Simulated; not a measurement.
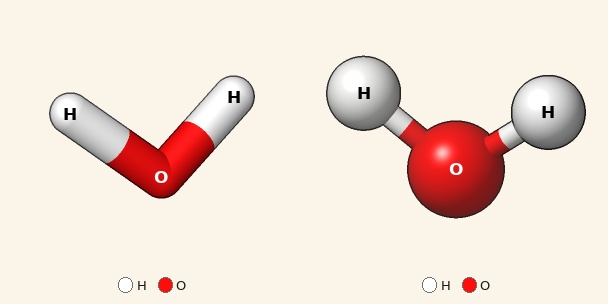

Both panels show the same species.

Computed geometry: PBE0-D4/def2-TZVP optimisation.

### Count the atoms of each element.

H₂O, 3 atoms: 2 hydrogen and 1 oxygen.

### Give the symmetry (Schoenflies symbol).

C2v.

The PBE0-D4/def2-TZVP relaxation behind this (3 atoms in its input) needed 0.55 s on 4 threads of Arm Neoverse V2. The host was shared with other jobs. The program was a development build.
